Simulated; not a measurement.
**SiH3Cl: molecular dynamics (part 1 of 5)**

- system: SiH3Cl
- method: RHF/def2-TZVP

It belongs to a series of runs on one base structure; here: dynamics from the highest image of the converged band. Figures and captions count atoms from 1; the log counts them from 0 in places.

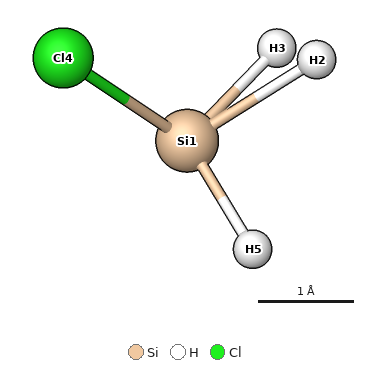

**Figure 1.** The structure as given in the input (ball-and-stick view, seen at a tilt; atoms are numbered from 1 in the order of the input). Bond lengths as drawn: Cl–Si 2.07 Å and H–Si 1.46 to 1.65 Å.

**Results in brief**

| quantity | value |
| --- | --- |
| outcome | finished |
| mean temperature over the second half | 3123 K |
| trajectory | 200 steps, 100 fs |
| ensemble | nve |
| temperature in the input | 300.0 K |
| time step | 0.5 fs |
| potential energy (last step) | −20412.7164 eV |
| mean-field energy (last step) | −20412.7164 eV |
| largest force (length of the vector) (last step) | 3.640 eV/Å |
| hardware | 1 thread of Arm Neoverse V1, 24 GiB of memory available, shared host |
| wall time | 2.3 min |
| peak memory | 0.13 GiB |

**Notes**

So short a trajectory is not equilibrated.

**Input file**
```yaml
crystal:
  periodic: [false, false, false]
  atoms:
    - { symbol: Si, position_ang: [0.254835, -0.021185, -0.423232] }
    - { symbol: H, position_ang: [0.618314, -0.031604, 1.190664] }
    - { symbol: H, position_ang: [1.472524, 0.067206, 0.457233] }
    - { symbol: Cl, position_ang: [-0.867434, 1.712102, -0.476109] }
    - { symbol: H, position_ang: [-0.587039, -1.179819, -0.117756] }
basis:
  gaussian: { orbitals: def2-TZVP }
hamiltonian:
  xc: hf
md:
  timestep: 0.5
  n_steps: 200
  ensemble: nve
  temperature: 300.0
  initial_velocities: maxwell_boltzmann
  seed: 11244
```

Launched with:
```bash
dft run input.yaml --threads 1 --pin off --max-ram 2048MiB --backend cpu --events-out ev --progress --plain --runs-dir out
```

**The program's output**
```
Engine: dft, aarch64-unknown-linux-gnu
Functional definition: HF
  exchange = exact_x
  correlation = 0
762 factors; their error is unknown
mean field evaluation 1: about -20410.6315 eV, gradient 1.3e1 eV
mean field evaluation 2: about -20411.2522 eV, gradient 4.7e0 eV
mean field evaluation 4: about -20411.3354 eV, gradient 3.1e-1 eV
mean field evaluation 8: about -20411.6424 eV, gradient 3.9e-1 eV
mean field -20411.64244330 eV, -750.1140242831 hartree, gradient 2.3e-5 eV, S^2 0.000000; 0 other end points of the search recorded, 0 dependent functions left out
the calculation of the forces begins
reference -20411.64244330 eV, -750.1140242831 hartree; 17, 17 occupied and 75, 75 virtual orbitals, 762 factors
md step     0: t =     0.00 fs  T =   300.0 K  F+E_penalty+E_count = -20411.64244330 eV  E_kin = 0.116334 eV  conserved = -20411.52610930 eV  (32 SCF iters)
these checks for a lower state are left out or cut short: starts, cluster_reference, orbital_swaps, neighbouring_geometries, increment
762 factors; their error is unknown
mean field evaluation 16: about -20411.3330 eV, gradient 1.8e-3 eV
mean field -20411.63889766 eV, -750.1138939833 hartree, gradient 1.5e-5 eV, S^2 0.000000; 0 other end points of the search recorded, 0 dependent functions left out
the calculation of the forces begins
reference -20411.63889766 eV, -750.1138939833 hartree; 17, 17 occupied and 75, 75 virtual orbitals, 762 factors
md step     1: t =     0.50 fs  T =   291.1 K  F+E_penalty+E_count = -20411.63889766 eV  E_kin = 0.112867 eV  conserved = -20411.52603082 eV  (29 SCF iters)
[... from here on the SCF iterations and repeated set-up lines of each step are left out, up to the last step ...]
md step     2: t =     1.00 fs  T =   267.2 K  F+E_penalty+E_count = -20411.62949410 eV  E_kin = 0.103597 eV  conserved = -20411.52589665 eV  (28 SCF iters)
md step     3: t =     1.50 fs  T =   233.4 K  F+E_penalty+E_count = -20411.61623390 eV  E_kin = 0.090501 eV  conserved = -20411.52573330 eV  (29 SCF iters)
md step     4: t =     2.00 fs  T =   196.1 K  F+E_penalty+E_count = -20411.60161964 eV  E_kin = 0.076055 eV  conserved = -20411.52556500 eV  (29 SCF iters)
md step     5: t =     2.50 fs  T =   162.1 K  F+E_penalty+E_count = -20411.58826975 eV  E_kin = 0.062859 eV  conserved = -20411.52541090 eV  (28 SCF iters)
md step     6: t =     3.00 fs  T =   137.5 K  F+E_penalty+E_count = -20411.57860613 eV  E_kin = 0.053322 eV  conserved = -20411.52528450 eV  (28 SCF iters)
md step     7: t =     3.50 fs  T =   127.5 K  F+E_penalty+E_count = -20411.57462952 eV  E_kin = 0.049435 eV  conserved = -20411.52519415 eV  (29 SCF iters)
md step     8: t =     4.00 fs  T =   135.7 K  F+E_penalty+E_count = -20411.57777899 eV  E_kin = 0.052635 eV  conserved = -20411.52514414 eV  (29 SCF iters)
md step     9: t =     4.50 fs  T =   164.3 K  F+E_penalty+E_count = -20411.58886257 eV  E_kin = 0.063727 eV  conserved = -20411.52513597 eV  (29 SCF iters)
md step    10: t =     5.00 fs  T =   213.7 K  F+E_penalty+E_count = -20411.60804056 eV  E_kin = 0.082870 eV  conserved = -20411.52517019 eV  (29 SCF iters)
md step    11: t =     5.50 fs  T =   282.6 K  F+E_penalty+E_count = -20411.63483699 eV  E_kin = 0.109588 eV  conserved = -20411.52524903 eV  (29 SCF iters)
md step    12: t =     6.00 fs  T =   368.1 K  F+E_penalty+E_count = -20411.66814132 eV  E_kin = 0.142761 eV  conserved = -20411.52538056 eV  (29 SCF iters)
md step    13: t =     6.50 fs  T =   465.6 K  F+E_penalty+E_count = -20411.70614229 eV  E_kin = 0.180558 eV  conserved = -20411.52558417 eV  (27 SCF iters)
md step    14: t =     7.00 fs  T =   567.9 K  F+E_penalty+E_count = -20411.74612262 eV  E_kin = 0.220229 eV  conserved = -20411.52589322 eV  (28 SCF iters)
md step    15: t =     7.50 fs  T =   664.7 K  F+E_penalty+E_count = -20411.78409633 eV  E_kin = 0.257754 eV  conserved = -20411.52634232 eV  (28 SCF iters)
md step    16: t =     8.00 fs  T =   741.7 K  F+E_penalty+E_count = -20411.81452122 eV  E_kin = 0.287610 eV  conserved = -20411.52691102 eV  (29 SCF iters)
md step    17: t =     8.50 fs  T =   782.8 K  F+E_penalty+E_count = -20411.83094339 eV  E_kin = 0.303539 eV  conserved = -20411.52740485 eV  (29 SCF iters)
md step    18: t =     9.00 fs  T =   778.5 K  F+E_penalty+E_count = -20411.82922185 eV  E_kin = 0.301870 eV  conserved = -20411.52735211 eV  (29 SCF iters)
md step    19: t =     9.50 fs  T =   742.9 K  F+E_penalty+E_count = -20411.81433762 eV  E_kin = 0.288097 eV  conserved = -20411.52624044 eV  (28 SCF iters)
md step    20: t =    10.00 fs  T =   727.7 K  F+E_penalty+E_count = -20411.80656301 eV  E_kin = 0.282189 eV  conserved = -20411.52437432 eV  (28 SCF iters)
md step    21: t =    10.50 fs  T =   803.9 K  F+E_penalty+E_count = -20411.83509600 eV  E_kin = 0.311724 eV  conserved = -20411.52337209 eV  (29 SCF iters)
md step    22: t =    11.00 fs  T =  1005.8 K  F+E_penalty+E_count = -20411.91456060 eV  E_kin = 0.390046 eV  conserved = -20411.52451444 eV  (52 SCF iters)
md step    23: t =    11.50 fs  T =  1291.8 K  F+E_penalty+E_count = -20412.02778482 eV  E_kin = 0.500952 eV  conserved = -20411.52683316 eV  (29 SCF iters)
md step    24: t =    12.00 fs  T =  1575.3 K  F+E_penalty+E_count = -20412.13931907 eV  E_kin = 0.610881 eV  conserved = -20411.52843825 eV  (28 SCF iters)
md step    25: t =    12.50 fs  T =  1789.7 K  F+E_penalty+E_count = -20412.22265266 eV  E_kin = 0.694004 eV  conserved = -20411.52864914 eV  (28 SCF iters)
md step    26: t =    13.00 fs  T =  1918.5 K  F+E_penalty+E_count = -20412.27187285 eV  E_kin = 0.743952 eV  conserved = -20411.52792065 eV  (28 SCF iters)
md step    27: t =    13.50 fs  T =  1984.3 K  F+E_penalty+E_count = -20412.29634896 eV  E_kin = 0.769468 eV  conserved = -20411.52688126 eV  (28 SCF iters)
md step    28: t =    14.00 fs  T =  2025.6 K  F+E_penalty+E_count = -20412.31141543 eV  E_kin = 0.785502 eV  conserved = -20411.52591372 eV  (28 SCF iters)
md step    29: t =    14.50 fs  T =  2080.6 K  F+E_penalty+E_count = -20412.33201895 eV  E_kin = 0.806818 eV  conserved = -20411.52520112 eV  (28 SCF iters)
md step    30: t =    15.00 fs  T =  2177.8 K  F+E_penalty+E_count = -20412.36936216 eV  E_kin = 0.844494 eV  conserved = -20411.52486799 eV  (28 SCF iters)
md step    31: t =    15.50 fs  T =  2330.2 K  F+E_penalty+E_count = -20412.42865798 eV  E_kin = 0.903589 eV  conserved = -20411.52506859 eV  (28 SCF iters)
md step    32: t =    16.00 fs  T =  2529.1 K  F+E_penalty+E_count = -20412.50671994 eV  E_kin = 0.980735 eV  conserved = -20411.52598520 eV  (28 SCF iters)
md step    33: t =    16.50 fs  T =  2738.3 K  F+E_penalty+E_count = -20412.58954112 eV  E_kin = 1.061868 eV  conserved = -20411.52767362 eV  (29 SCF iters)
md step    34: t =    17.00 fs  T =  2895.4 K  F+E_penalty+E_count = -20412.65243458 eV  E_kin = 1.122779 eV  conserved = -20411.52965516 eV  (28 SCF iters)
md step    35: t =    17.50 fs  T =  2935.7 K  F+E_penalty+E_count = -20412.66882343 eV  E_kin = 1.138413 eV  conserved = -20411.53041072 eV  (29 SCF iters)
md step    36: t =    18.00 fs  T =  2850.7 K  F+E_penalty+E_count = -20412.63346109 eV  E_kin = 1.105425 eV  conserved = -20411.52803586 eV  (29 SCF iters)
md step    37: t =    18.50 fs  T =  2741.0 K  F+E_penalty+E_count = -20412.58656172 eV  E_kin = 1.062902 eV  conserved = -20411.52365938 eV  (30 SCF iters)
md step    38: t =    19.00 fs  T =  2757.1 K  F+E_penalty+E_count = -20412.59185176 eV  E_kin = 1.069156 eV  conserved = -20411.52269534 eV  (30 SCF iters)
md step    39: t =    19.50 fs  T =  2929.1 K  F+E_penalty+E_count = -20412.66249219 eV  E_kin = 1.135829 eV  conserved = -20411.52666341 eV  (30 SCF iters)
md step    40: t =    20.00 fs  T =  3124.2 K  F+E_penalty+E_count = -20412.74181579 eV  E_kin = 1.211514 eV  conserved = -20411.53030153 eV  (31 SCF iters)
md step    41: t =    20.50 fs  T =  3205.1 K  F+E_penalty+E_count = -20412.77337200 eV  E_kin = 1.242860 eV  conserved = -20411.53051196 eV  (30 SCF iters)
md step    42: t =    21.00 fs  T =  3146.4 K  F+E_penalty+E_count = -20412.74869940 eV  E_kin = 1.220121 eV  conserved = -20411.52857799 eV  (30 SCF iters)
md step    43: t =    21.50 fs  T =  3010.6 K  F+E_penalty+E_count = -20412.69386529 eV  E_kin = 1.167463 eV  conserved = -20411.52640222 eV  (31 SCF iters)
md step    44: t =    22.00 fs  T =  2879.6 K  F+E_penalty+E_count = -20412.64153659 eV  E_kin = 1.116651 eV  conserved = -20411.52488528 eV  (30 SCF iters)
md step    45: t =    22.50 fs  T =  2814.3 K  F+E_penalty+E_count = -20412.61555356 eV  E_kin = 1.091311 eV  conserved = -20411.52424303 eV  (30 SCF iters)
md step    46: t =    23.00 fs  T =  2840.9 K  F+E_penalty+E_count = -20412.62616343 eV  E_kin = 1.101657 eV  conserved = -20411.52450609 eV  (30 SCF iters)
md step    47: t =    23.50 fs  T =  2948.2 K  F+E_penalty+E_count = -20412.66896894 eV  E_kin = 1.143248 eV  conserved = -20411.52572131 eV  (31 SCF iters)
md step    48: t =    24.00 fs  T =  3085.9 K  F+E_penalty+E_count = -20412.72450952 eV  E_kin = 1.196670 eV  conserved = -20411.52783997 eV  (31 SCF iters)
md step    49: t =    24.50 fs  T =  3172.1 K  F+E_penalty+E_count = -20412.76030411 eV  E_kin = 1.230064 eV  conserved = -20411.53023979 eV  (31 SCF iters)
md step    50: t =    25.00 fs  T =  3123.9 K  F+E_penalty+E_count = -20412.74244999 eV  E_kin = 1.211369 eV  conserved = -20411.53108120 eV  (31 SCF iters)
md step    51: t =    25.50 fs  T =  2929.6 K  F+E_penalty+E_count = -20412.66412921 eV  E_kin = 1.136030 eV  conserved = -20411.52809905 eV  (31 SCF iters)
md step    52: t =    26.00 fs  T =  2711.2 K  F+E_penalty+E_count = -20412.57425793 eV  E_kin = 1.051345 eV  conserved = -20411.52291245 eV  (31 SCF iters)
md step    53: t =    26.50 fs  T =  2644.1 K  F+E_penalty+E_count = -20412.54749967 eV  E_kin = 1.025338 eV  conserved = -20411.52216200 eV  (29 SCF iters)
md step    54: t =    27.00 fs  T =  2752.8 K  F+E_penalty+E_count = -20412.59434182 eV  E_kin = 1.067483 eV  conserved = -20411.52685863 eV  (31 SCF iters)
md step    55: t =    27.50 fs  T =  2882.3 K  F+E_penalty+E_count = -20412.64815266 eV  E_kin = 1.117704 eV  conserved = -20411.53044858 eV  (30 SCF iters)
md step    56: t =    28.00 fs  T =  2893.9 K  F+E_penalty+E_count = -20412.65227601 eV  E_kin = 1.122183 eV  conserved = -20411.53009305 eV  (31 SCF iters)
md step    57: t =    28.50 fs  T =  2780.8 K  F+E_penalty+E_count = -20412.60606104 eV  E_kin = 1.078321 eV  conserved = -20411.52774006 eV  (31 SCF iters)
md step    58: t =    29.00 fs  T =  2621.8 K  F+E_penalty+E_count = -20412.54213934 eV  E_kin = 1.016674 eV  conserved = -20411.52546550 eV  (53 SCF iters)
md step    59: t =    29.50 fs  T =  2504.1 K  F+E_penalty+E_count = -20412.49513031 eV  E_kin = 0.971043 eV  conserved = -20411.52408687 eV  (31 SCF iters)
md step    60: t =    30.00 fs  T =  2484.1 K  F+E_penalty+E_count = -20412.48699612 eV  E_kin = 0.963267 eV  conserved = -20411.52372959 eV  (30 SCF iters)
md step    61: t =    30.50 fs  T =  2576.8 K  F+E_penalty+E_count = -20412.52359000 eV  E_kin = 0.999212 eV  conserved = -20411.52437778 eV  (30 SCF iters)
md step    62: t =    31.00 fs  T =  2755.3 K  F+E_penalty+E_count = -20412.59446459 eV  E_kin = 1.068431 eV  conserved = -20411.52603361 eV  (31 SCF iters)
md step    63: t =    31.50 fs  T =  2952.6 K  F+E_penalty+E_count = -20412.67345162 eV  E_kin = 1.144951 eV  conserved = -20411.52850083 eV  (31 SCF iters)
md step    64: t =    32.00 fs  T =  3075.5 K  F+E_penalty+E_count = -20412.72340191 eV  E_kin = 1.192628 eV  conserved = -20411.53077350 eV  (31 SCF iters)
md step    65: t =    32.50 fs  T =  3051.0 K  F+E_penalty+E_count = -20412.71369853 eV  E_kin = 1.183127 eV  conserved = -20411.53057120 eV  (31 SCF iters)
md step    66: t =    33.00 fs  T =  2907.6 K  F+E_penalty+E_count = -20412.65382701 eV  E_kin = 1.127526 eV  conserved = -20411.52630092 eV  (31 SCF iters)
md step    67: t =    33.50 fs  T =  2805.5 K  F+E_penalty+E_count = -20412.60981089 eV  E_kin = 1.087926 eV  conserved = -20411.52188445 eV  (31 SCF iters)
md step    68: t =    34.00 fs  T =  2889.4 K  F+E_penalty+E_count = -20412.64405103 eV  E_kin = 1.120444 eV  conserved = -20411.52360683 eV  (31 SCF iters)
md step    69: t =    34.50 fs  T =  3104.4 K  F+E_penalty+E_count = -20412.73266784 eV  E_kin = 1.203831 eV  conserved = -20411.52883704 eV  (31 SCF iters)
md step    70: t =    35.00 fs  T =  3270.3 K  F+E_penalty+E_count = -20412.79926484 eV  E_kin = 1.268161 eV  conserved = -20411.53110367 eV  (31 SCF iters)
md step    71: t =    35.50 fs  T =  3287.3 K  F+E_penalty+E_count = -20412.80448593 eV  E_kin = 1.274742 eV  conserved = -20411.52974440 eV  (31 SCF iters)
md step    72: t =    36.00 fs  T =  3187.4 K  F+E_penalty+E_count = -20412.76321871 eV  E_kin = 1.236007 eV  conserved = -20411.52721197 eV  (31 SCF iters)
md step    73: t =    36.50 fs  T =  3060.6 K  F+E_penalty+E_count = -20412.71199392 eV  E_kin = 1.186831 eV  conserved = -20411.52516333 eV  (31 SCF iters)
md step    74: t =    37.00 fs  T =  2987.3 K  F+E_penalty+E_count = -20412.68250776 eV  E_kin = 1.158408 eV  conserved = -20411.52410012 eV  (31 SCF iters)
md step    75: t =    37.50 fs  T =  3011.3 K  F+E_penalty+E_count = -20412.69178504 eV  E_kin = 1.167723 eV  conserved = -20411.52406199 eV  (30 SCF iters)
md step    76: t =    38.00 fs  T =  3134.1 K  F+E_penalty+E_count = -20412.74040513 eV  E_kin = 1.215361 eV  conserved = -20411.52504447 eV  (32 SCF iters)
md step    77: t =    38.50 fs  T =  3315.0 K  F+E_penalty+E_count = -20412.81250236 eV  E_kin = 1.285478 eV  conserved = -20411.52702424 eV  (32 SCF iters)
md step    78: t =    39.00 fs  T =  3475.0 K  F+E_penalty+E_count = -20412.87714193 eV  E_kin = 1.347544 eV  conserved = -20411.52959786 eV  (32 SCF iters)
md step    79: t =    39.50 fs  T =  3520.8 K  F+E_penalty+E_count = -20412.89657700 eV  E_kin = 1.365284 eV  conserved = -20411.53129281 eV  (32 SCF iters)
md step    80: t =    40.00 fs  T =  3405.8 K  F+E_penalty+E_count = -20412.85032728 eV  E_kin = 1.320702 eV  conserved = -20411.52962501 eV  (32 SCF iters)
md step    81: t =    40.50 fs  T =  3210.2 K  F+E_penalty+E_count = -20412.76933640 eV  E_kin = 1.244848 eV  conserved = -20411.52448816 eV  (32 SCF iters)
md step    82: t =    41.00 fs  T =  3114.8 K  F+E_penalty+E_count = -20412.72969319 eV  E_kin = 1.207860 eV  conserved = -20411.52183321 eV  (32 SCF iters)
md step    83: t =    41.50 fs  T =  3204.9 K  F+E_penalty+E_count = -20412.76839922 eV  E_kin = 1.242797 eV  conserved = -20411.52560267 eV  (32 SCF iters)
md step    84: t =    42.00 fs  T =  3358.1 K  F+E_penalty+E_count = -20412.83245057 eV  E_kin = 1.302215 eV  conserved = -20411.53023519 eV  (32 SCF iters)
md step    85: t =    42.50 fs  T =  3405.1 K  F+E_penalty+E_count = -20412.85136770 eV  E_kin = 1.320428 eV  conserved = -20411.53093943 eV  (32 SCF iters)
md step    86: t =    43.00 fs  T =  3298.8 K  F+E_penalty+E_count = -20412.80803596 eV  E_kin = 1.279215 eV  conserved = -20411.52882108 eV  (32 SCF iters)
md step    87: t =    43.50 fs  T =  3104.2 K  F+E_penalty+E_count = -20412.73004323 eV  E_kin = 1.203761 eV  conserved = -20411.52628176 eV  (32 SCF iters)
md step    88: t =    44.00 fs  T =  2915.8 K  F+E_penalty+E_count = -20412.65518249 eV  E_kin = 1.130678 eV  conserved = -20411.52450486 eV  (32 SCF iters)
md step    89: t =    44.50 fs  T =  2804.7 K  F+E_penalty+E_count = -20412.61136656 eV  E_kin = 1.087610 eV  conserved = -20411.52375687 eV  (32 SCF iters)
md step    90: t =    45.00 fs  T =  2802.2 K  F+E_penalty+E_count = -20412.61065879 eV  E_kin = 1.086622 eV  conserved = -20411.52403706 eV  (32 SCF iters)
md step    91: t =    45.50 fs  T =  2896.4 K  F+E_penalty+E_count = -20412.64851407 eV  E_kin = 1.123164 eV  conserved = -20411.52535014 eV  (32 SCF iters)
md step    92: t =    46.00 fs  T =  3033.7 K  F+E_penalty+E_count = -20412.70400956 eV  E_kin = 1.176410 eV  conserved = -20411.52759985 eV  (53 SCF iters)
md step    93: t =    46.50 fs  T =  3127.2 K  F+E_penalty+E_count = -20412.74274462 eV  E_kin = 1.212660 eV  conserved = -20411.53008453 eV  (32 SCF iters)
md step    94: t =    47.00 fs  T =  3091.9 K  F+E_penalty+E_count = -20412.72982260 eV  E_kin = 1.198972 eV  conserved = -20411.53085099 eV  (32 SCF iters)
md step    95: t =    47.50 fs  T =  2920.1 K  F+E_penalty+E_count = -20412.66001319 eV  E_kin = 1.132356 eV  conserved = -20411.52765735 eV  (32 SCF iters)
md step    96: t =    48.00 fs  T =  2741.4 K  F+E_penalty+E_count = -20412.58557587 eV  E_kin = 1.063054 eV  conserved = -20411.52252209 eV  (32 SCF iters)
md step    97: t =    48.50 fs  T =  2728.9 K  F+E_penalty+E_count = -20412.58049270 eV  E_kin = 1.058225 eV  conserved = -20411.52226815 eV  (30 SCF iters)
md step    98: t =    49.00 fs  T =  2890.9 K  F+E_penalty+E_count = -20412.64832370 eV  E_kin = 1.121052 eV  conserved = -20411.52727209 eV  (32 SCF iters)
md step    99: t =    49.50 fs  T =  3060.1 K  F+E_penalty+E_count = -20412.71736666 eV  E_kin = 1.186630 eV  conserved = -20411.53073656 eV  (32 SCF iters)
md step   100: t =    50.00 fs  T =  3098.7 K  F+E_penalty+E_count = -20412.73180406 eV  E_kin = 1.201619 eV  conserved = -20411.53018490 eV  (32 SCF iters)
md step   101: t =    50.50 fs  T =  3006.3 K  F+E_penalty+E_count = -20412.69351895 eV  E_kin = 1.165777 eV  conserved = -20411.52774238 eV  (32 SCF iters)
md step   102: t =    51.00 fs  T =  2865.2 K  F+E_penalty+E_count = -20412.63650158 eV  E_kin = 1.111053 eV  conserved = -20411.52544844 eV  (32 SCF iters)
md step   103: t =    51.50 fs  T =  2763.5 K  F+E_penalty+E_count = -20412.59570561 eV  E_kin = 1.071634 eV  conserved = -20411.52407138 eV  (32 SCF iters)
md step   104: t =    52.00 fs  T =  2757.5 K  F+E_penalty+E_count = -20412.59304699 eV  E_kin = 1.069322 eV  conserved = -20411.52372485 eV  (32 SCF iters)
md step   105: t =    52.50 fs  T =  2861.8 K  F+E_penalty+E_count = -20412.63415479 eV  E_kin = 1.109754 eV  conserved = -20411.52440049 eV  (32 SCF iters)
md step   106: t =    53.00 fs  T =  3048.2 K  F+E_penalty+E_count = -20412.70812077 eV  E_kin = 1.182019 eV  conserved = -20411.52610133 eV  (32 SCF iters)
md step   107: t =    53.50 fs  T =  3248.1 K  F+E_penalty+E_count = -20412.78814278 eV  E_kin = 1.259544 eV  conserved = -20411.52859834 eV  (32 SCF iters)
md step   108: t =    54.00 fs  T =  3368.0 K  F+E_penalty+E_count = -20412.83685344 eV  E_kin = 1.306053 eV  conserved = -20411.53080030 eV  (32 SCF iters)
md step   109: t =    54.50 fs  T =  3338.8 K  F+E_penalty+E_count = -20412.82509742 eV  E_kin = 1.294734 eV  conserved = -20411.53036375 eV  (32 SCF iters)
md step   110: t =    55.00 fs  T =  3198.0 K  F+E_penalty+E_count = -20412.76604260 eV  E_kin = 1.240123 eV  conserved = -20411.52591967 eV  (32 SCF iters)
```
